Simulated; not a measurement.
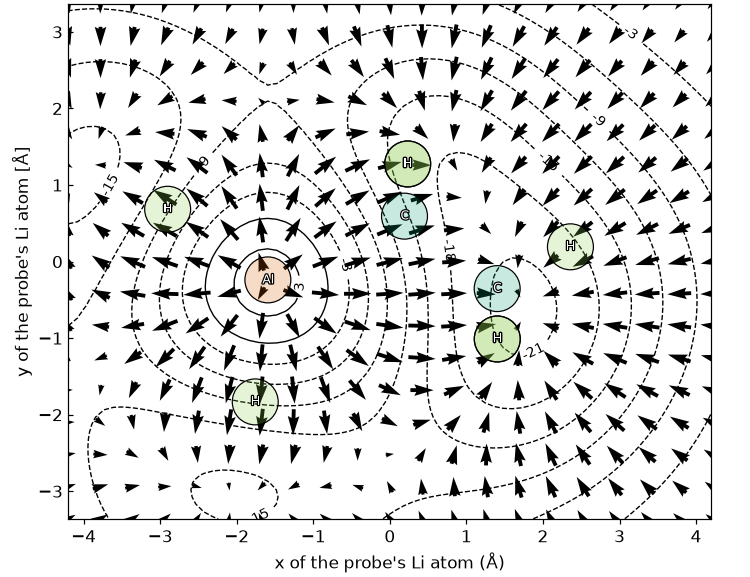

Energy landscape of C₂H₇Al (SMILES C[CH2][AlH2]) with the probe Li+. The probe is moved over a plane parallel to the molecule's main plane, 3.38 Å above it. First axis: x of the probe's Li atom. Second axis: y of the probe's Li atom. Nothing is relaxed (molecule and probe rigid). The scan uses a 21 × 17 grid. Points are written as (first, second). All energies are given in kJ/mol relative to molecule and probe far apart, each relaxed in its own basis (no counterpoise correction). These are results of RKS PBE-D4/def2-TZVP, not measurements.

In the figure: contour lines labelled in kJ/mol, arrows along the force (downhill), their lengths compressed, labelled circles for the molecule's atoms, projected on the plane. Between grid points the surface is interpolated. 

What does the map say about the system?

The lowest grid point is at (1.68 Å, −0.42 Å) [nearest 1 H at 2.58 Å], −21.8 kJ/mol from molecule and probe far apart, each relaxed in its own basis (no counterpoise correction). There is a further well near (−2.10 Å, −2.94 Å) [nearest 1 H at 3.58 Å] (6.4 kJ/mol above the lowest at that grid point). The highest grid point, (−1.68 Å, −0.42 Å) [nearest 1 Al at 3.39 Å], lies 26.0 kJ/mol above the lowest. On the interpolated surface the easiest way out of the lowest well to the well at about (−2.07 Å, −3.08 Å) passes a barrier of about 8.8 kJ/mol. Fitted over the points near the minimum, the curvatures are about 0.046 and 0.096 eV/Å² along the soft and the stiff direction.

The values on the grid:

```csv
"y of the probe's Li atom ↓, x of the probe's Li atom →",−4.20,−3.36,−2.52,−1.68,−0.84,0.00,0.84,1.68,2.52,3.36,4.20
2.94,−10.4,−10.4,−9.0,−7.8,−8.2,−9.7,−9.7,−7.6,−4.8,−2.6,−1.1
2.10,−13.7,−13.6,−11.1,−9.0,−10.6,−14.2,−15.2,−12.6,−8.7,−5.3,−2.8
1.26,−15.6,−14.4,−9.5,−5.9,−8.6,−14.9,−18.3,−16.9,−12.9,−8.6,−5.0
0.42,−14.9,−11.7,−4.0,1.2,−2.7,−11.9,−18.6,−20.0,−16.9,−11.8,−7.0
−0.42,−12.8,−9.1,−1.1,4.2,0.3,−9.4,−18.2,−21.8,−19.3,−13.5,−7.9
−1.26,−11.6,−9.9,−5.4,−2.1,−4.2,−10.6,−17.7,−20.9,−18.3,−12.6,−7.3
−2.10,−11.5,−12.5,−12.2,−11.2,−11.1,−12.8,−15.8,−16.9,−14.3,−9.8,−5.7
−2.94,−11.0,−13.4,−15.1,−15.2,−13.9,−12.8,−12.4,−11.6,−9.5,−6.6,−4.0
```

The table holds every second grid line.

The input of one point:

```yaml
crystal:
  periodic: [false, false, false]
  atoms:
    - { symbol: C, position_ang: [1.40187, -0.353383, 0.0] }
    - { symbol: C, position_ang: [0.191518, 0.593013, 0.0] }
    - { symbol: Al, position_ang: [-1.593388, -0.23963, 0.0] }
    - { symbol: H, position_ang: [2.358832, 0.192638, 0.000649] }
    - { symbol: H, position_ang: [1.403479, -1.010761, -0.882584] }
    - { symbol: H, position_ang: [1.402984, -1.011836, 0.881804] }
    - { symbol: H, position_ang: [0.232735, 1.274164, -0.871013] }
    - { symbol: H, position_ang: [0.233229, 1.275464, 0.869847] }
    - { symbol: H, position_ang: [-2.902602, 0.682977, 0.004648] }
    - { symbol: H, position_ang: [-1.758439, -1.833408, -0.005366] }
    - { symbol: Li, position_ang: [1.68, -0.42, 3.38] }
total_charge: 1
basis:
  gaussian: { orbitals: def2-TZVP }
hamiltonian:
  xc: pbe
  dispersion: d4
output:
  forces: true
```

Each point was launched as `dft run input.yaml --threads 1 --pin off --max-ram 2560MiB --backend cpu --events-out ev --progress --plain --runs-dir out`. Time for the 357 points that were run: 29 min on 1 thread of Arm Neoverse V2, with other jobs on the host.
